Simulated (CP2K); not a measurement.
# CH5FSeSi (SMILES C[Se][SiH2]F): PM3

What is the energy difference between two shapes of CH5FSeSi at PM3? 

Program for the calculation: CP2K 2026.2.

3 further runs of the same task are left out: 3 set aside as unsound or not needed.

**1. The system as given**

CH5FSeSi has 9 atoms, charge 0, and is taken as a singlet. SMILES: `C[Se][SiH2]F`. Geometry: a GFN2-xTB relaxation, a rough one for these elements and not checked as a minimum. This is one conformer, not always the lowest.

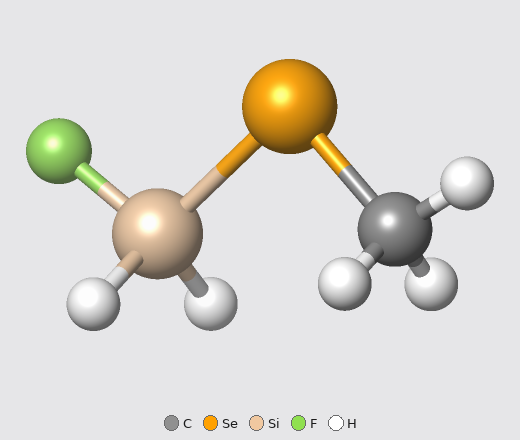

Viewed from a chosen angle; carbon grey, selenium orange, silicon light orange, fluorine green, hydrogen white.

**2. A single-point energy at PM3**

The input, molecule.xyz:

```xyz
9

C      0.362270     1.589080     0.114820
Se     1.006070    -0.044950     0.989880
Si    -0.345120    -1.479080    -0.113520
F      0.017100    -2.933230     0.446130
H      0.541850     1.522700    -0.954390
H     -0.697850     1.714730     0.316100
H      0.919350     2.423230     0.532260
H     -1.748560    -1.272630     0.206750
H     -0.055110    -1.519840    -1.538050
```

The input, qs.inp:

```
&FORCE_EVAL
 METHOD QS
 &DFT
  &QS
   METHOD PM3
   EPS_DEFAULT 1.0E-10
   &SE
    &COULOMB
     CUTOFF [angstrom] 50
     RC_RANGE [angstrom] 0
    &END COULOMB
    &EXCHANGE
     CUTOFF [angstrom] 50
     RC_RANGE [angstrom] 0
    &END EXCHANGE
   &END SE
  &END QS
  # cluster boundary conditions
  &POISSON
   PERIODIC NONE
   POISSON_SOLVER ANALYTIC
  &END POISSON
  &SCF
   SCF_GUESS ATOMIC
   EPS_SCF 1.0E-06
   MAX_SCF 150
   ADDED_MOS 8
   &DIAGONALIZATION
    ALGORITHM STANDARD
   &END DIAGONALIZATION
   &MIXING
    METHOD DIRECT_P_MIXING
    ALPHA 0.4
   &END MIXING
  &END SCF
  &PRINT
   &MOMENTS
    PERIODIC F
    REFERENCE COM
    MAX_MOMENT 1
   &END MOMENTS
   &MO ON
    ENERGIES T
    OCCUPATION_NUMBERS T
    NDIGITS 6
    &EACH
     QS_SCF 0
    &END EACH
    ADD_LAST NUMERIC
   &END MO
   &HIRSHFELD OFF
   &END HIRSHFELD
  &END PRINT
 &END DFT
 &SUBSYS
  # box in angstrom
  &CELL
   ABC 18.8 21.4 18.5
   PERIODIC NONE
  &END CELL
  &TOPOLOGY
   COORD_FILE_NAME molecule.xyz
   COORD_FILE_FORMAT XYZ
   &CENTER_COORDINATES
   &END CENTER_COORDINATES
  &END TOPOLOGY
 &END SUBSYS
&END FORCE_EVAL

&GLOBAL
 PROJECT_NAME qs
 RUN_TYPE ENERGY
 PRINT_LEVEL MEDIUM
&END GLOBAL
```

Started as:

```
$ OMP_NUM_THREADS=1 cp2k.psmp qs.inp > qs.out
```

The program printed:

```text
CP2K| version string:                                       CP2K version 2026.2
 CP2K| Input file name                                                    qs.inp

 GLOBAL| Basis set file name                                           BASIS_SET
 GLOBAL| Potential file name                                           POTENTIAL
 GLOBAL| Coordinate file name                                       molecule.xyz
 GLOBAL| Method name                                                        CP2K
 GLOBAL| Project name                                                         qs
 GLOBAL| Run type                                                         ENERGY
 GLOBAL| FFT library                                                       FFTW3
 GLOBAL| Diagonalization library                                       ScaLAPACK
 GLOBAL| Global print level                                               MEDIUM
 GLOBAL| Total number of message passing processes                             1
 GLOBAL| Number of threads for this process                                    1
 GLOBAL| CPU model name                                                  UNKNOWN

 CELL| Volume [angstrom^3]:                                          7442.920000
 CELL| Vector a [angstrom]:      18.800     0.000     0.000   |a| =    18.800000
 CELL| Vector b [angstrom]:       0.000    21.400     0.000   |b| =    21.400000
 CELL| Vector c [angstrom]:       0.000     0.000    18.500   |c| =    18.500000
 CELL| Angle (b,c), alpha [degree]:                                    90.000000
 CELL| Angle (a,c), beta  [degree]:                                    90.000000
 CELL| Angle (a,b), gamma [degree]:                                    90.000000
 CELL| Numerically orthorhombic:                                             YES
 CELL| Periodicity                                                          NONE

 GENERATE|  Preliminary Number of Bonds generated:                             0
 GENERATE|  Achieved consistency in connectivity generation.

                                   2008 - 2015

 SEMIEMPIRICAL|                             Coulomb Integral cutoff/taper values
 SEMIEMPIRICAL| Cutoff [a.u.]                                             94.486
 SEMIEMPIRICAL| Taper  [a.u.]                                             94.486
 SEMIEMPIRICAL| Range  [a.u.]                                              0.000

 SEMIEMPIRICAL|                            Exchange Integral cutoff/taper values
 SEMIEMPIRICAL| Cutoff [a.u.]                                             94.486
 SEMIEMPIRICAL| Taper  [a.u.]                                             94.486
 SEMIEMPIRICAL| Range  [a.u.]                                              0.000

 ATOMIC KIND INFORMATION

  1. Atomic kind: C                                     Number of atoms:       1

     Orbital Basis Set                                             Carbon_STO-6G

       Number of orbital shell sets:                                           2
       Number of orbital shells:                                               2
       Number of primitive Cartesian functions:                               12
       Number of Cartesian basis functions:                                    4
       Number of spherical basis functions:                                    4
       Norm type:                                                              2

     AE Potential information for                                         Carbon
       Gaussian exponent of the core charge distribution:               3.373250
       Electronic configuration (s p d ...):                       2   2   0   0

  2. Atomic kind: Se                                    Number of atoms:       1

     Orbital Basis Set                                           Selenium_STO-6G

       Number of orbital shell sets:                                           2
       Number of orbital shells:                                               2
       Number of primitive Cartesian functions:                               12
       Number of Cartesian basis functions:                                    4
       Number of spherical basis functions:                                    4
       Norm type:                                                              2

     AE Potential information for                                       Selenium
       Gaussian exponent of the core charge distribution:               1.486326
       Electronic configuration (s p d ...):                       2   4   0   0

  3. Atomic kind: Si                                    Number of atoms:       1

     Orbital Basis Set                                            Silicon_STO-6G

       Number of orbital shell sets:                                           2
       Number of orbital shells:                                               2
       Number of primitive Cartesian functions:                               12
       Number of Cartesian basis functions:                                    4
       Number of spherical basis functions:                                    4
       Norm type:                                                              2

     AE Potential information for                                        Silicon
       Gaussian exponent of the core charge distribution:               1.623245
       Electronic configuration (s p d ...):                       2   2   0   0

  4. Atomic kind: F                                     Number of atoms:       1

     Orbital Basis Set                                           Fluorine_STO-6G

       Number of orbital shell sets:                                           2
       Number of orbital shells:                                               2
       Number of primitive Cartesian functions:                               12
       Number of Cartesian basis functions:                                    4
       Number of spherical basis functions:                                    4
       Norm type:                                                              2

     AE Potential information for                                       Fluorine
       Gaussian exponent of the core charge distribution:               3.858025
       Electronic configuration (s p d ...):                       2   5   0   0

  5. Atomic kind: H                                     Number of atoms:       5

     Orbital Basis Set                                           Hydrogen_STO-6G

       Number of orbital shell sets:                                           1
       Number of orbital shells:                                               1
       Number of primitive Cartesian functions:                                6
       Number of Cartesian basis functions:                                    1
       Number of spherical basis functions:                                    1
       Norm type:                                                              2

     AE Potential information for                                       Hydrogen
       Gaussian exponent of the core charge distribution:              12.500000
       Electronic configuration (s p d ...):                       1   0   0   0

 MOLECULE KIND INFORMATION

 All atoms are their own molecule, skipping detailed information

 TOTAL NUMBERS AND MAXIMUM NUMBERS

  Total number of            - Atomic kinds:                                   5
                             - Atoms:                                          9
                             - Shell sets:                                    13
                             - Shells:                                        13
                             - Primitive Cartesian functions:                 78
                             - Cartesian basis functions:                     21
                             - Spherical basis functions:                     21

  Maximum angular momentum of the orbital basis functions:                     1

 MODULE QUICKSTEP: ATOMIC COORDINATES IN ANGSTROM

   Atom Kind Element         X             Y             Z       Z(eff)     Mass
      1    1 C     6     10.133515     12.544080      9.638905   4.0000  12.0107
      2    2 Se   34     10.777315     10.910050     10.513965   6.0000  78.9600
      3    3 Si   14      9.426125      9.475920      9.410565   4.0000  28.0855
      4    4 F     9      9.788345      8.021770      9.970215   7.0000  18.9984
      5    5 H     1     10.313095     12.477700      8.569695   1.0000   1.0079
      6    5 H     1      9.073395     12.669730      9.840185   1.0000   1.0079
      7    5 H     1     10.690595     13.378230     10.056345   1.0000   1.0079
      8    5 H     1      8.022685      9.682370      9.730835   1.0000   1.0079
      9    5 H     1      9.716135      9.435160      7.986035   1.0000   1.0079

 SCF PARAMETERS         Density guess:                                    ATOMIC
                        --------------------------------------------------------
                        max_scf:                                             150
                        max_scf_history:                                       0
                        max_diis:                                              4
                        --------------------------------------------------------
                        eps_scf:                                        1.00E-06
                        eps_scf_history:                                0.00E+00
                        eps_diis:                                       1.00E-01
                        eps_eigval:                                     1.00E-05
                        --------------------------------------------------------
                        level_shift [a.u.]:                             0.000000
                        added MOs                                         8    0
                        --------------------------------------------------------
                        Mixing method:                           DIRECT_P_MIXING
                        --------------------------------------------------------
                        No outer SCF

 PW_GRID| Information for grid number                                          1
 PW_GRID| Cutoff [a.u.]                                                      1.0
 PW_GRID| spherical cutoff:                                                   NO
 PW_GRID|   Bounds   1             -7       7                Points:          15
 PW_GRID|   Bounds   2            -10       9                Points:          20
 PW_GRID|   Bounds   3             -7       7                Points:          15
 PW_GRID| Volume element (a.u.^3)   11.16         Volume (a.u.^3)     50227.3144
 PW_GRID| Grid span                                                    FULLSPACE

 POISSON| Solver                                                        ANALYTIC
 POISSON| Periodicity                                                       NONE

 Extrapolation method: initial_guess

 Number of electrons:                                                         26
 Number of occupied orbitals:                                                 13
 Number of molecular orbitals:                                                21

 Number of orbital functions:                                                 21
 Number of independent orbital functions:                                     21

 SCF WAVEFUNCTION OPTIMIZATION

  Step     Update method      Time    Convergence         Total energy    Change
  ------------------------------------------------------------------------------
     1 P_Mix/Diag. 0.40E+00    0.0     0.81224219       -29.0040743427 -2.90E+01
     2 P_Mix/Diag. 0.40E+00    0.0     0.49925445       -30.3793376436 -1.38E+00
     3 P_Mix/Diag. 0.40E+00    0.0     0.30499390       -31.4013307283 -1.02E+00
     4 P_Mix/Diag. 0.40E+00    0.0     0.18586248       -32.0938943391 -6.93E-01
     5 P_Mix/Diag. 0.40E+00    0.0     0.13485532       -32.5407500749 -4.47E-01
     6 P_Mix/Diag. 0.40E+00    0.0     0.09971423       -32.8211579714 -2.80E-01
     7 DIIS/Diag.  0.69E-02    0.0     0.09910854       -32.9942542655 -1.73E-01
     8 DIIS/Diag.  0.76E-03    0.0     0.00318574       -33.2623033930 -2.68E-01
     9 DIIS/Diag.  0.16E-02    0.0     0.00264647       -33.2622832636  2.01E-05
    10 DIIS/Diag.  0.21E-02    0.0     0.00409579       -33.2622904047 -7.14E-06
    11 DIIS/Diag.  0.24E-03    0.0     0.00038928       -33.2623094110 -1.90E-05
    12 DIIS/Diag.  0.67E-04    0.0     0.00009500       -33.2623096402 -2.29E-07
    13 DIIS/Diag.  0.15E-04    0.0     0.00005071       -33.2623096614 -2.12E-08
    14 DIIS/Diag.  0.43E-05    0.0     0.00001229       -33.2623096644 -2.93E-09
    15 DIIS/Diag.  0.12E-05    0.0     0.00000344       -33.2623096645 -1.71E-10
    16 DIIS/Diag.  0.17E-06    0.0     0.00000032       -33.2623096645 -1.18E-11

  *** SCF run converged in    16 steps ***

  Core-core repulsion energy [eV]:                           1290.62736040930372
  Core Hamiltonian energy [eV]:                             -1477.71501594994174
  Two-electron integral energy [eV]:                        -1436.05164139331328
  Electronic energy [eV]:                                   -2195.74083664659838

  Total energy [eV]:                                         -905.11347623729478

  Atomic reference energy [eV]:                               901.25804301062976
  Heat of formation [kcal/mol]:                               -88.90840938039655

 MO| EIGENVALUES AND OCCUPATION NUMBERS
 MO|
 MO|  Index      Eigenvalue [a.u.]        Eigenvalue [eV]             Occupation
 MO|      1              -1.104907             -30.066043               2.000000
 MO|      2              -0.800548             -21.784007               2.000000
 MO|      3              -0.659802             -17.954123               2.000000
 MO|      4              -0.628801             -17.110550               2.000000
 MO|      5              -0.623507             -16.966497               2.000000
 MO|      6              -0.596706             -16.237191               2.000000
 MO|      7              -0.558207             -15.189572               2.000000
 MO|      8              -0.549724             -14.958760               2.000000
 MO|      9              -0.505533             -13.756249               2.000000
 MO|     10              -0.449274             -12.225379               2.000000
 MO|     11              -0.442051             -12.028825               2.000000
 MO|     12              -0.374991             -10.204028               2.000000
 MO|     13              -0.330144              -8.983678               2.000000
 MO|     14              -0.084620              -2.302626               0.000000
 MO|     15              -0.017212              -0.468356               0.000000
 MO|     16               0.029021               0.789707               0.000000
 MO|     17               0.051029               1.388578               0.000000
 MO|     18               0.067854               1.846412               0.000000
 MO|     19               0.133877               3.642975               0.000000
 MO|     20               0.139128               3.785869               0.000000
 MO|     21               0.139872               3.806115               0.000000
 MO| Sum:                                                              26.000000
 MO| E(Fermi):           -0.330144 a.u.         -8.983678 eV
 MO| Band gap:            0.245524 a.u.          6.681052 eV

 POPULATION ANALYSIS

  # Atom   Element   Kind        Atomic population                    Net charge
       1      C         1                 4.213395                     -0.213395
       2      Se        2                 6.171750                     -0.171750
       3      Si        3                 3.323147                      0.676853
       4      F         4                 7.266500                     -0.266500
       5      H         5                 0.925792                      0.074208
       6      H         5                 0.925839                      0.074161
       7      H         5                 0.912804                      0.087196
       8      H         5                 1.130412                     -0.130412
       9      H         5                 1.130359                     -0.130359
 # Total charge                          26.000000                      0.000000

 SE_DIPOLE| Dipole type                                             non-periodic
 SE_DIPOLE| Moment [a.u.]           0.65331076      -0.56143020       0.71870495
 SE_DIPOLE| Moment [Debye]          1.66055017      -1.42701309       1.82676560
 SE_DIPOLE| Derivative [a.u.]       0.00000000       0.00000000       0.00000000

 ENERGY| Total FORCE_EVAL ( QS ) energy [hartree]            -33.262309664534655

 MEMORY| Estimated peak process memory [MiB]                                 136

 -------------------------------------------------------------------------------
 ----                             MULTIGRID INFO                            ----
 -------------------------------------------------------------------------------
 total grid count     :          2970              cutoff [a.u.]            1.00

 -------------------------------------------------------------------------------
 -                                                                             -
 -                                T I M I N G                                  -
 -                                                                             -
 -------------------------------------------------------------------------------
 SUBROUTINE                       CALLS  ASD         SELF TIME        TOTAL TIME
                                MAXIMUM       AVERAGE  MAXIMUM  AVERAGE  MAXIMUM
 CP2K                                 1  1.0    0.003    0.003    0.032    0.032
 qs_energies                          1  2.0    0.000    0.000    0.023    0.023
 scf_env_do_scf                       1  3.0    0.000    0.000    0.022    0.022
 scf_env_do_scf_inner_loop           16  4.0    0.001    0.001    0.022    0.022
 qs_scf_new_mos                      16  5.0    0.000    0.000    0.015    0.015
 calculate_dm_sparse                 16  6.0    0.000    0.000    0.009    0.009
 cp_dbcsr_plus_fm_fm_t               16  7.0    0.000    0.000    0.009    0.009
 dbcsr_multiply_generic              16  8.0    0.000    0.000    0.007    0.007
 qs_ks_update_qs_env                 16  5.0    0.000    0.000    0.005    0.005
 rebuild_ks_matrix                   16  6.0    0.000    0.000    0.004    0.004
 build_se_fock_matrix                16  7.0    0.000    0.000    0.004    0.004
 make_m2s                            32  9.0    0.000    0.000    0.004    0.004
 qs_init_subsys                       1  2.0    0.000    0.000    0.004    0.004
 build_fock_matrix_coulomb           16  8.0    0.001    0.001    0.003    0.003
 dbcsr_finalize                     285 10.2    0.001    0.001    0.002    0.002
 -------------------------------------------------------------------------------

 -------------------------------------------------------------------------------
```

Wall time 0.28 s (1 thread of Arm Neoverse V1, shared host).

[end of part 1 of 2]
